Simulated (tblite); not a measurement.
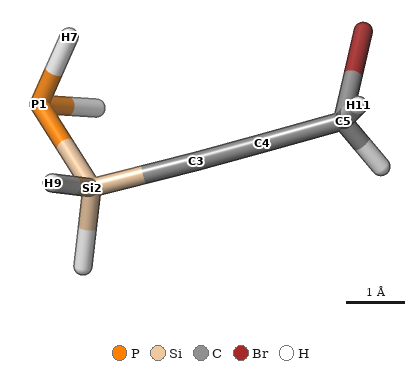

*The starting structure (stick view, seen at a tilt; atoms are numbered from 1 in the order of the input).*

**C3H6BrPSi: geometry relaxation**

- system: C3H6BrPSi
- method: GFN2-xTB geometry optimisation, gas phase (tblite 0.8.0)

## Input
```
{"job": {"xc": "GFN2-xTB", "basis": "xTB", "kind": "relax"}, "charge": 0, "multiplicity": 1}
P     -2.990500     0.244700    -0.262600
Si    -1.487900    -1.366800    -0.329400
C      0.207700    -0.562700    -0.360400
C      1.268700    -0.006600    -0.400100
C      2.567100     0.653600    -0.417800
Br     2.333200     2.588000    -0.406000
H     -2.397500     1.010800     0.764200
H     -2.454300     1.028500    -1.309300
H     -1.630100    -2.215700     0.894100
H     -1.711900    -2.194800    -1.529500
H      3.175500     0.404000     0.444600
H      3.121300     0.416400    -1.333900
```

The first line tells a small driver script what to run in tblite; the rest is the geometry in Å.

Command:
```bash
OMP_NUM_THREADS=1 python <driver script> task.json out
```

## Output
```
step      E/eV     max force
  0    -482.61611    1.338
  1    -482.61929    2.962
  2    -482.67025    0.401
  3    -482.67782    0.235
  4    -482.68578    0.340
  5    -482.69216    0.255
  6    -482.69544    0.158
  7    -482.69685    0.127
  8    -482.69791    0.109
  9    -482.69900    0.110
 10    -482.69999    0.099
 11    -482.70078    0.097
 12    -482.70134    0.077
 13    -482.70176    0.066
 14    -482.70209    0.051
 15    -482.70231    0.041
 16    -482.70244    0.039
 17    -482.70244    0.039
 18    -482.70249    0.051
 19    -482.70261    0.034
 20    -482.70266    0.025
 21    -482.70279    0.041
 22    -482.70289    0.042
 23    -482.70301    0.035
 24    -482.70310    0.029
 25    -482.70316    0.022
 26    -482.70321    0.023
 27    -482.70326    0.020
 28    -482.70333    0.023
 29    -482.70338    0.018
 30    -482.70341    0.012
 31    -482.70343    0.013
 32    -482.70347    0.018
 33    -482.70350    0.020
 34    -482.70352    0.013
 35    -482.70353    0.006
 36    -482.70354    0.005
 37    -482.70354    0.004
 38    -482.70354    0.004
```

## Trajectory as extended XYZ (Å, eV, eV/Å), 12 frames, from step=0 to step=38
```
12
Properties=species:S:1:pos:R:3:forces:R:3 step=0 energy=-482.61611
P    -2.9905    0.2447   -0.2626   -0.2980   0.8690  -0.0140
Si   -1.4879   -1.3668   -0.3294    0.6640  -0.3960   0.2650
C     0.2077   -0.5627   -0.3604   -1.0460  -0.7150  -0.0120
C     1.2687   -0.0066   -0.4001    1.2790   0.3890   0.0610
C     2.5671    0.6536   -0.4178   -0.4670  -0.4100  -0.3770
Br    2.3332    2.5880   -0.4060   -0.0100   0.4080   0.0210
H    -2.3975    1.0108    0.7642   -0.1050  -0.2680  -0.4610
H    -2.4543    1.0285   -1.3093   -0.1030  -0.2760   0.4800
H    -1.6301   -2.2157    0.8941    0.1280   0.3270  -0.3570
H    -1.7119   -2.1948   -1.5295    0.1190   0.1660   0.0970
H     3.1755    0.4040    0.4446   -0.0220  -0.0860   0.2150
H     3.1213    0.4164   -1.3339   -0.1400  -0.0070   0.0810
12
Properties=species:S:1:pos:R:3:forces:R:3 step=3 energy=-482.67782
P    -3.0028    0.2692   -0.2629   -0.1560  -0.1240   0.0070
Si   -1.4699   -1.3771   -0.3213   -0.0310   0.1650  -0.0230
C     0.2063   -0.5721   -0.3622   -0.0920  -0.2160  -0.0170
C     1.2765   -0.0155   -0.3966    0.2040  -0.0900   0.0310
C     2.5577    0.6413   -0.4246   -0.0370  -0.0290   0.0240
Br    2.3330    2.6046   -0.4053    0.0000   0.1100   0.0050
H    -2.3997    1.0026    0.7466    0.0570   0.0110  -0.1440
H    -2.4562    1.0201   -1.2914    0.0660   0.0130   0.1370
H    -1.6244   -2.2036    0.8822    0.0940   0.0910  -0.0120
H    -1.7062   -2.1874   -1.5255    0.1120   0.1150   0.0400
H     3.1705    0.4017    0.4486   -0.1370  -0.0170  -0.0070
H     3.1166    0.4154   -1.3339   -0.0780  -0.0280  -0.0420
12
Properties=species:S:1:pos:R:3:forces:R:3 step=6 energy=-482.69544
P    -3.0252    0.2630   -0.2623    0.0300  -0.0210  -0.0010
Si   -1.4718   -1.3606   -0.3209   -0.0970   0.0460  -0.0010
C     0.2138   -0.5935   -0.3657   -0.0260  -0.0860  -0.0010
C     1.2852   -0.0391   -0.3914    0.0570   0.0550  -0.0220
C     2.5514    0.6363   -0.4253   -0.0120   0.0670  -0.0420
Br    2.3325    2.6205   -0.4045   -0.0220  -0.1560  -0.0020
H    -2.3939    1.0009    0.7228   -0.0110   0.0020   0.0130
H    -2.4494    1.0184   -1.2680   -0.0140   0.0010  -0.0110
H    -1.6097   -2.1875    0.8781    0.0550   0.0310   0.0730
H    -1.6892   -2.1700   -1.5209    0.0600   0.0380  -0.0680
H     3.1529    0.3990    0.4509    0.0200   0.0070   0.0500
H     3.1047    0.4120   -1.3390   -0.0390   0.0160   0.0120
12
Properties=species:S:1:pos:R:3:forces:R:3 step=10 energy=-482.69999
P    -3.0288    0.2633   -0.2621   -0.0200   0.0150   0.0030
Si   -1.4795   -1.3550   -0.3202    0.0700  -0.0420  -0.0060
C     0.2186   -0.6088   -0.3669    0.0120   0.0120   0.0000
C     1.2841   -0.0413   -0.3938   -0.0530  -0.0300   0.0050
C     2.5496    0.6388   -0.4252   -0.0050  -0.0950   0.0260
Br    2.3264    2.6030   -0.4046   -0.0510   0.0670   0.0020
H    -2.3953    1.0004    0.7205   -0.0090   0.0110   0.0400
H    -2.4510    1.0179   -1.2655   -0.0110   0.0120  -0.0400
H    -1.5962   -2.1755    0.8883    0.0210   0.0360   0.0190
H    -1.6742   -2.1572   -1.5312    0.0250   0.0360  -0.0170
H     3.1499    0.4006    0.4548   -0.0010  -0.0090  -0.0280
H     3.0976    0.4132   -1.3403    0.0220  -0.0140  -0.0030
12
Properties=species:S:1:pos:R:3:forces:R:3 step=13 energy=-482.70176
P    -3.0311    0.2657   -0.2618    0.0420  -0.0330  -0.0010
Si   -1.4769   -1.3566   -0.3202   -0.0360   0.0230  -0.0040
C     0.2197   -0.6166   -0.3675   -0.0350   0.0090   0.0020
C     1.2814   -0.0445   -0.3944    0.0620  -0.0190   0.0130
C     2.5474    0.6309   -0.4241    0.0010   0.0280  -0.0270
Br    2.3165    2.6002   -0.4045   -0.0370   0.0250   0.0030
H    -2.3978    1.0011    0.7240   -0.0120   0.0070   0.0110
H    -2.4539    1.0186   -1.2686   -0.0140   0.0060  -0.0080
H    -1.5863   -2.1647    0.8962    0.0030   0.0050   0.0120
H    -1.6632   -2.1463   -1.5394    0.0040   0.0040  -0.0110
H     3.1492    0.3996    0.4548    0.0080  -0.0310   0.0020
H     3.0963    0.4119   -1.3406    0.0130  -0.0250   0.0090
12
Properties=species:S:1:pos:R:3:forces:R:3 step=17 energy=-482.70244
P    -3.0282    0.2642   -0.2617   -0.0120   0.0140   0.0010
Si   -1.4779   -1.3560   -0.3205    0.0170  -0.0030   0.0030
C     0.2189   -0.6165   -0.3675    0.0170   0.0260   0.0020
C     1.2837   -0.0493   -0.3934    0.0060  -0.0200  -0.0010
C     2.5475    0.6300   -0.4251    0.0110   0.0140   0.0070
Br    2.3082    2.6018   -0.4041   -0.0190  -0.0340   0.0000
H    -2.4003    1.0022    0.7267   -0.0080  -0.0030  -0.0120
H    -2.4568    1.0196   -1.2710   -0.0090  -0.0020   0.0130
H    -1.5825   -2.1599    0.9001   -0.0050   0.0040  -0.0090
H    -1.6589   -2.1417   -1.5436   -0.0040  -0.0010   0.0040
H     3.1496    0.3962    0.4539    0.0000   0.0030  -0.0080
H     3.0979    0.4088   -1.3401    0.0060   0.0020   0.0010
12
Properties=species:S:1:pos:R:3:forces:R:3 step=20 energy=-482.70266
P    -3.0294    0.2648   -0.2617   -0.0020  -0.0250   0.0000
Si   -1.4764   -1.3558   -0.3204   -0.0100   0.0200  -0.0070
C     0.2194   -0.6143   -0.3672   -0.0080   0.0040   0.0020
C     1.2858   -0.0507   -0.3935    0.0150  -0.0040   0.0000
C     2.5484    0.6310   -0.4249    0.0080  -0.0190  -0.0070
Br    2.3059    2.5984   -0.4041   -0.0220   0.0070   0.0010
H    -2.4011    1.0021    0.7256   -0.0020   0.0080   0.0040
H    -2.4576    1.0196   -1.2698   -0.0030   0.0080  -0.0030
H    -1.5830   -2.1596    0.8993   -0.0020  -0.0010   0.0020
H    -1.6593   -2.1418   -1.5431    0.0000   0.0020   0.0040
H     3.1500    0.3965    0.4534    0.0150   0.0000   0.0070
H     3.0985    0.4091   -1.3399    0.0120   0.0020  -0.0030
12
Properties=species:S:1:pos:R:3:forces:R:3 step=24 energy=-482.70310
P    -3.0324    0.2620   -0.2615    0.0010   0.0290   0.0000
Si   -1.4754   -1.3511   -0.3209    0.0010  -0.0160   0.0070
C     0.2197   -0.6077   -0.3660    0.0060  -0.0160  -0.0020
C     1.2929   -0.0572   -0.3939   -0.0080  -0.0100   0.0000
C     2.5537    0.6273   -0.4254    0.0000  -0.0010   0.0030
Br    2.2930    2.5933   -0.4039   -0.0060   0.0080   0.0000
H    -2.4049    1.0036    0.7237   -0.0140  -0.0050   0.0090
H    -2.4618    1.0212   -1.2676   -0.0150  -0.0040  -0.0080
H    -1.5847   -2.1585    0.8969    0.0060   0.0080  -0.0010
H    -1.6600   -2.1411   -1.5407    0.0070   0.0070  -0.0040
H     3.1561    0.3973    0.4540    0.0110   0.0010  -0.0070
H     3.1048    0.4103   -1.3409    0.0110  -0.0010   0.0030
12
Properties=species:S:1:pos:R:3:forces:R:3 step=27 energy=-482.70326
P    -3.0334    0.2637   -0.2614   -0.0090  -0.0160   0.0000
Si   -1.4755   -1.3508   -0.3206   -0.0050   0.0150  -0.0060
C     0.2202   -0.6085   -0.3660    0.0160  -0.0120  -0.0020
C     1.2947   -0.0602   -0.3939    0.0060  -0.0040   0.0010
C     2.5553    0.6256   -0.4253   -0.0060   0.0100  -0.0070
Br    2.2882    2.5930   -0.4038    0.0020  -0.0180   0.0000
H    -2.4077    1.0038    0.7249   -0.0010   0.0090   0.0120
H    -2.4650    1.0216   -1.2686   -0.0020   0.0090  -0.0120
H    -1.5844   -2.1573    0.8966    0.0020  -0.0030   0.0150
H    -1.6592   -2.1399   -1.5407    0.0040   0.0030  -0.0080
H     3.1596    0.3977    0.4534   -0.0010   0.0030  -0.0040
H     3.1083    0.4106   -1.3407   -0.0060   0.0030   0.0110
12
Properties=species:S:1:pos:R:3:forces:R:3 step=31 energy=-482.70343
P    -3.0356    0.2638   -0.2614    0.0060   0.0010   0.0000
Si   -1.4755   -1.3484   -0.3206    0.0080  -0.0050   0.0030
C     0.2232   -0.6114   -0.3661    0.0030  -0.0100  -0.0010
C     1.2985   -0.0649   -0.3939   -0.0010  -0.0010   0.0000
C     2.5569    0.6250   -0.4255    0.0030  -0.0070   0.0020
Br    2.2820    2.5892   -0.4036    0.0010   0.0040   0.0000
H    -2.4121    1.0052    0.7270   -0.0070   0.0000  -0.0110
H    -2.4699    1.0234   -1.2706   -0.0060  -0.0010   0.0110
H    -1.5837   -2.1554    0.8978    0.0010   0.0100  -0.0050
H    -1.6576   -2.1376   -1.5417    0.0020   0.0080   0.0020
H     3.1633    0.3988    0.4521   -0.0050   0.0010   0.0080
H     3.1117    0.4115   -1.3396   -0.0050   0.0000  -0.0100
12
Properties=species:S:1:pos:R:3:forces:R:3 step=34 energy=-482.70352
P    -3.0360    0.2625   -0.2614   -0.0070   0.0040   0.0010
Si   -1.4742   -1.3470   -0.3205    0.0060  -0.0120  -0.0010
C     0.2262   -0.6155   -0.3664    0.0050   0.0020   0.0010
C     1.3008   -0.0676   -0.3938   -0.0030  -0.0030   0.0000
C     2.5582    0.6237   -0.4255    0.0010   0.0000  -0.0020
Br    2.2791    2.5872   -0.4036    0.0000   0.0110   0.0000
H    -2.4158    1.0066    0.7264   -0.0020   0.0010  -0.0030
H    -2.4737    1.0247   -1.2698   -0.0020   0.0000   0.0030
H    -1.5831   -2.1527    0.8983   -0.0010   0.0030   0.0000
H    -1.6564   -2.1346   -1.5423   -0.0010   0.0020  -0.0010
H     3.1640    0.3997    0.4530    0.0030  -0.0040   0.0010
H     3.1121    0.4122   -1.3407    0.0010  -0.0040   0.0010
12
Properties=species:S:1:pos:R:3:forces:R:3 step=38 energy=-482.70354
P    -3.0365    0.2624   -0.2613    0.0020  -0.0030   0.0000
Si   -1.4738   -1.3476   -0.3205   -0.0010   0.0030   0.0000
C     0.2268   -0.6162   -0.3663   -0.0010   0.0000   0.0010
C     1.3012   -0.0679   -0.3938    0.0010   0.0020   0.0000
C     2.5583    0.6237   -0.4255    0.0010   0.0010   0.0010
Br    2.2791    2.5881   -0.4036    0.0020  -0.0020   0.0000
H    -2.4165    1.0069    0.7262   -0.0020   0.0000  -0.0010
H    -2.4743    1.0249   -1.2695   -0.0020  -0.0010   0.0010
H    -1.5831   -2.1522    0.8987   -0.0010   0.0000   0.0010
H    -1.6564   -2.1341   -1.5428   -0.0010   0.0000  -0.0020
H     3.1642    0.3993    0.4530    0.0010   0.0000  -0.0010
H     3.1122    0.4119   -1.3407    0.0010   0.0000   0.0000
```

## Key numbers

| quantity | value |
| --- | --- |
| outcome | converged |
| total energy | −482.7035 eV |
| hardware | 1 CPU thread, shared host |
| peak memory | 0.18 GiB |

Timing: the GFN2-xTB geometry optimisation behind this (12 atoms in its input) took 0.23 s of wall time on one thread of Arm Neoverse V2. The machine was shared with other jobs.
